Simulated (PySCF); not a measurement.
# One shape, several levels: C3H6S3 (1,3,5-trithiane)

Aim: a comparison of 6 runs (HF/3-21G, HF/6-311G**, B3LYP/6-31G*, TPSS/6-311G**, PBE0/6-311+G**, TPSS/6-311+G**) of C3H6S3 (1,3,5-trithiane). The job is set up through a Python script.

The calculation is run with PySCF 2.14.0.

**1. The system as given**

The species is C3H6S3 (12 atoms), meant as a singlet with charge 0. SMILES: `C1SCSCS1`. The shape is that of a PBE0-D4/def2-TZVP optimisation. This is one conformer, not always the lowest.

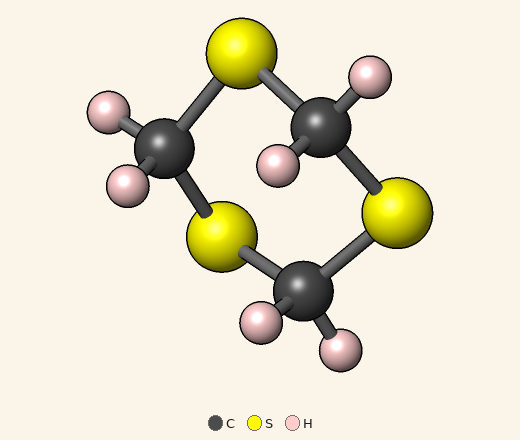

The structure, seen from a chosen angle (carbon dark grey, sulfur yellow, hydrogen pink).

**2. Energy and forces at HF/3-21G (run 1)**

The input, calc.py:

```python
import pyscf.grad
from pyscf import gto

mol = gto.M(
    atom=[
    ('C', (-1.362140, -0.696780, 0.380560)),
    ('S', (-0.934790, -0.946510, -1.349450)),
    ('C', (0.801340, -0.480180, -1.270060)),
    ('S', (1.146280, 1.238160, -0.862370)),
    ('C', (0.496640, 1.254550, 0.815590)),
    ('S', (-1.275890, 0.995650, 0.985620)),
    ('H', (-2.401310, -1.008780, 0.488250)),
    ('H', (-0.746540, -1.345630, 1.010120)),
    ('H', (1.328610, -1.137870, -0.573110)),
    ('H', (1.210010, -0.647210, -2.267000)),
    ('H', (0.701390, 2.248450, 1.214380)),
    ('H', (1.036410, 0.526140, 1.427480)),
],
    spin=0,
    verbose=4,
    basis='3-21g',
    max_memory=1860,
)

mf = mol.RHF()
mf.conv_tol = 1e-10
mf.kernel()
if not mf.converged:
    mf = mf.newton().run(mf.mo_coeff, mf.mo_occ)

etot = mf.e_tot
print(f'total energy: {etot:.8f} hartree')
grad = mf.Gradients().kernel()
mf.analyze()
```

Launch:

```console
$ OMP_NUM_THREADS=1 python calc.py
```

The log of the run:

```text
PySCF version 2.14.0

[... 88 lines left out ...]
MO #1   energy= -91.3238474379104  occ= 2
[... 10 lines left out ...]
MO #12  energy= -6.59883722118156  occ= 2
[... 10 lines left out ...]
MO #23  energy= -0.87990670219588  occ= 2
[... 10 lines left out ...]
MO #34  energy= -0.368585806549008 occ= 2
[... 10 lines left out ...]
MO #45  energy= 0.306059952658039  occ= 0
[... 10 lines left out ...]
MO #56  energy= 0.745846275890341  occ= 0
[... 10 lines left out ...]
MO #67  energy= 1.14079454634652   occ= 0
[... 10 lines left out ...]
MO #78  energy= 2.09251047357732   occ= 0
[... 93 lines left out ...]
Dipole moment(X, Y, Z, Debye):  1.42614, -1.72472,  1.64295
```

Run time: 3.9 s. Hardware: 1 thread of Arm Neoverse V2, shared host; peak memory 0.16 GiB.

**3. Energy and forces at HF/6-311G(d,p) (run 2)**

The input, start.xyz:

```xyz
12
C3H6S3
C     -1.362140    -0.696780     0.380560
S     -0.934790    -0.946510    -1.349450
C      0.801340    -0.480180    -1.270060
S      1.146280     1.238160    -0.862370
C      0.496640     1.254550     0.815590
S     -1.275890     0.995650     0.985620
H     -2.401310    -1.008780     0.488250
H     -0.746540    -1.345630     1.010120
H      1.328610    -1.137870    -0.573110
H      1.210010    -0.647210    -2.267000
H      0.701390     2.248450     1.214380
H      1.036410     0.526140     1.427480
```

The input, input.py:

```python
from pyscf import gto, scf

system = gto.M(
    atom='start.xyz',
    basis='6-311g**',
    charge=0,
    spin=0,
    verbose=4,
    max_memory=1860,
)

calc0 = scf.RHF(system)
calc0.conv_tol = 1e-10
calc0.kernel()
if not calc0.converged:
    calc0 = calc0.newton().run(calc0.mo_coeff, calc0.mo_occ)

e_final = calc0.e_tot
print(f'total energy: {e_final:.8f} hartree')
grad = calc0.nuc_grad_method().kernel()
calc0.analyze()
```

Launch:

```console
$ OMP_NUM_THREADS=1 python input.py
```

The log of the run:

```text
PySCF version 2.14.0

[... 87 lines left out ...]
DFT Exchange-Correlation Energy =      -92.913553036203098
[... 22 lines left out ...]
MO #21  energy= -1.04817680671667  occ= 2
[... 20 lines left out ...]
MO #42  energy= 0.176144938903135  occ= 0
[... 20 lines left out ...]
MO #63  energy= 0.57612622424102   occ= 0
[... 20 lines left out ...]
MO #84  energy= 1.10683479310096   occ= 0
[... 20 lines left out ...]
MO #105 energy= 1.87868904699617   occ= 0
[... 20 lines left out ...]
MO #126 energy= 2.39003208940349   occ= 0
[... 20 lines left out ...]
MO #147 energy= 3.65098883466383   occ= 0
[... 20 lines left out ...]
MO #168 energy= 192.292432185841   occ= 0
[... 183 lines left out ...]
Dipole moment(X, Y, Z, Debye):  1.26497, -1.52982,  1.45729
```

Run time: 36 s. Hardware: 1 thread of Arm Neoverse V2, shared host; peak memory 0.87 GiB.

Runs 3 to 5 aren't shown in full; the table further down has their settings and results.

**4. Energy and gradient at TPSS/6-311+G(d,p) (run 6)**

The input, calc.py:

```python
import pyscf.grad
from pyscf import gto, dft

mol = gto.M(
    atom='''
C     -1.362140    -0.696780     0.380560
S     -0.934790    -0.946510    -1.349450
C      0.801340    -0.480180    -1.270060
S      1.146280     1.238160    -0.862370
C      0.496640     1.254550     0.815590
S     -1.275890     0.995650     0.985620
H     -2.401310    -1.008780     0.488250
H     -0.746540    -1.345630     1.010120
H      1.328610    -1.137870    -0.573110
H      1.210010    -0.647210    -2.267000
H      0.701390     2.248450     1.214380
H      1.036410     0.526140     1.427480
''',
    verbose=4,
    max_memory=1860,
    basis='6-311+g**',
)

mf = dft.RKS(mol)
mf.xc = 'tpss'
mf.conv_tol = 1e-10
mf.grids.level = 5
mf.kernel()
if not mf.converged:
    mf = mf.newton().run(mf.mo_coeff, mf.mo_occ)

e_tot = mf.e_tot
print(f'total energy: {e_tot:.8f} hartree')
grad = mf.Gradients().kernel()
mf.analyze()
```

Launch:

```console
$ OMP_NUM_THREADS=1 python calc.py
```

The log of the run:

```text
PySCF version 2.14.0

[... 101 lines left out ...]
DFT Exchange-Correlation Energy =      -95.805626998270768
[... 25 lines left out ...]
MO #24  energy= -0.529130978482243 occ= 2
[... 23 lines left out ...]
MO #48  energy= 0.0482250025133377 occ= 0
[... 23 lines left out ...]
MO #72  energy= 0.266442801407402  occ= 0
[... 23 lines left out ...]
MO #96  energy= 0.658891430043705  occ= 0
[... 23 lines left out ...]
MO #120 energy= 1.15817425545063   occ= 0
[... 23 lines left out ...]
MO #144 energy= 1.9345428434702    occ= 0
[... 23 lines left out ...]
MO #168 energy= 3.10041352162194   occ= 0
[... 23 lines left out ...]
MO #192 energy= 189.077657541623   occ= 0
[... 207 lines left out ...]
Dipole moment(X, Y, Z, Debye):  1.12705, -1.36300,  1.29843
```

Wall time 4.4 min (1 thread of Arm Neoverse V2, shared host); peak memory 2.9 GiB.

**5. Overview of the runs**

| run | level | integration grid | energy (Eh) | dipole moment (D) | HOMO energy (eV) | LUMO energy (eV) | wall time |
| --- | --- | --- | --- | --- | --- | --- | --- |
| 1 | HF/3-21G | – | -1303.096860 | 2.78 | -9.45 | 4.47 | 3.9 s |
| 2 | HF/6-311G** | – | -1309.711597 | 2.46 | -9.36 | 3.44 | 36 s |
| 3 | B3LYP/6-31G* (spherical functions) | 5 | -1312.474639 | 2.34 | -6.22 | 0.25 | 63 s |
| 4 | TPSS/6-311G** | 5 | -1312.641682 | 2.32 | -5.58 | -0.69 | 3.4 min |
| 5 | PBE0/6-311+G** | 5 | -1311.994646 | 2.24 | -6.65 | -0.10 | 2.5 min |
| 6 | TPSS/6-311+G** | 5 | -1312.644884 | 2.19 | -5.57 | -0.79 | 4.4 min |

**6. What came out**

| quantity | value |
| --- | --- |
| run 6: total energy | -1312.64488 Eh |
| run 6: dipole moment | 2.19 D |
| run 6: HOMO energy | -5.57 eV |
| run 6: LUMO energy | -0.79 eV |
| run 6: HOMO–LUMO gap | 4.78 eV |
| run 6: largest force on an atom | 0.952 eV/Å |

The dipole moment (its size) runs from 2.19 D (TPSS/6-311+G**) to 2.78 D (HF/3-21G). The two ends differ in method and basis. The HOMO–LUMO gap runs from 4.78 eV (TPSS/6-311+G**) to 13.92 eV (HF/3-21G). Totals of different functionals can't be ranked against each other. All runs together took 12 min, the longest 4.4 min.
